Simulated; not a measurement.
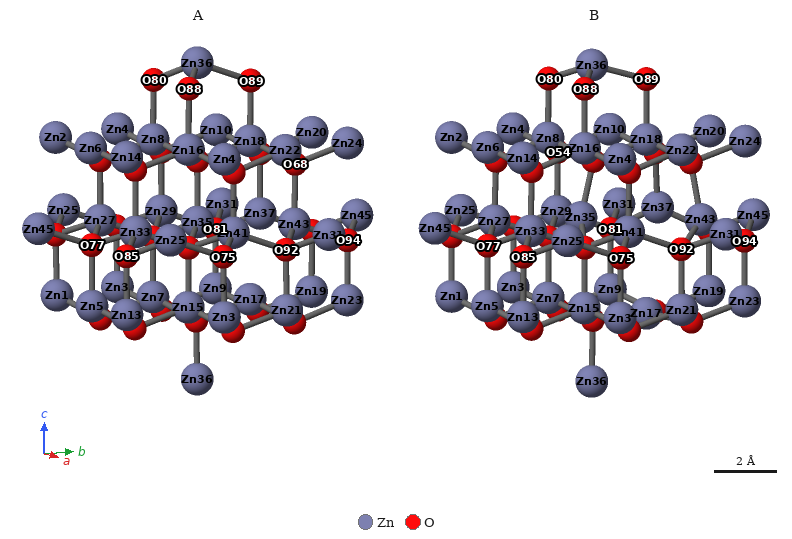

Two geometries of a defect cell of composition Zn$_{48}$O$_{47}$ (cell charge +2), drawn at one scale. One is the start of a relaxation, the other its converged end. A ball-and-stick model of the atoms within 5.8 Å of the atom that moves most (axes of the cell of the calculation (origin shifted)), seen slightly off an axis.

Computed with DFT, PBEsol, PAW, plane waves. Settings: plane-wave cutoff 420 eV; k-point mesh 1 × 1 × 1; mesh shifted by (0.25, 0.25, 0.25); collinear spin; atoms relaxed in a fixed cell; force threshold 0.03 eV/Å; at most 80 steps.

Question: Which geometry has the lower energy?

Answer: Structure B is the relaxed one. Over 5 accepted moves (6 points after the start) the energy falls by 2.058 eV per cell of the calculation. Largest force component: 1.3 eV/Å at the start, 0.02 eV/Å at the end. 1 step only repeated the SCF at the same geometry. The largest moves, 0.47 Å, are those of Zn atoms. By element the largest moves are Zn 0.47 Å, O 0.07 Å. The lattice vectors keep their values. Some distances before and after: O–Zn 2.013 → 1.899 Å, O–Zn 2.001 → 1.890 Å, O–Zn 1.925 → 2.022 Å, O–Zn 2.053 → 1.957 Å. Bond angles that change, for instance: Zn–O–Zn 107.5° → 122.0°, Zn–O–Zn 108.0° → 121.5°, Zn–O–Zn 110.5° → 97.1°. The program noted that the starting moments weren't kept. Cost: 11 s on 1 × NVIDIA H100 80GB HBM3 with 11 threads of AMD EPYC 7R13 Processor, peak memory 1.7 GiB.

Limits of the set-up: the cell is charged, on a uniform background, and energies carry no finite-size correction.
